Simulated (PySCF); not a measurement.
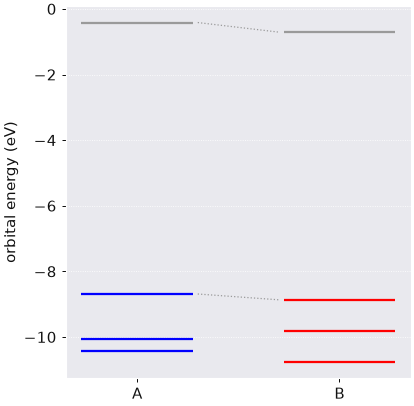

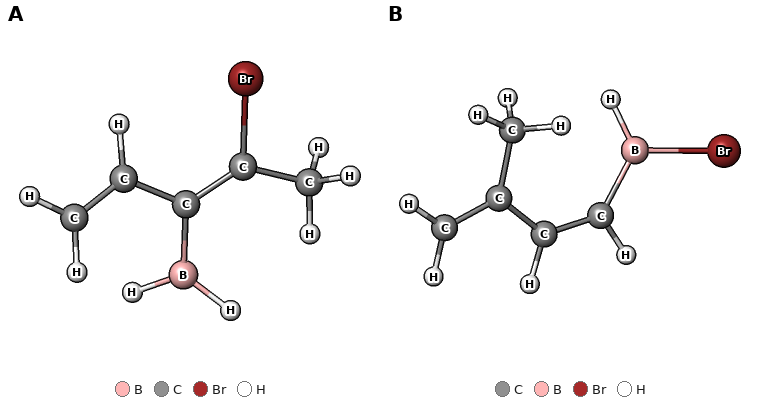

Related molecules: A is C₅H₈BBr, SMILES B/C(C=C)=C(\C)Br; B is C₅H₈BBr, SMILES C=C(C)/C=C\BBr. Frontier orbital energies, ωB97X-D/def2-SVPD with PySCF, at a GFN2-xTB geometry (no frequency check); drawn are at most three filled levels and, in grey, the LUMO with any level within 0.03 eV of it; dotted lines join the HOMOs and the LUMOs.

### What does the change do to the frontier levels?

From A to B the HOMO falls by 0.18 eV and the LUMO falls by 0.29 eV, so the separation goes from 8.27 to 8.16 eV.

Limits of at least one run: one conformer of a flexible molecule; spin-orbit coupling is left out, and with Br it can shift these levels and split any degenerate set; the tight-binding geometry is rougher than a DFT one and adds to the error.

Time and hardware: of two timed runs behind this (TDDFT wB97X-D/def2-SVPD; inputs of 15 atoms), the shorter took 61 s of wall time and the longer 62 s, on one thread of Arm Neoverse V1. The hosts were shared with other jobs.
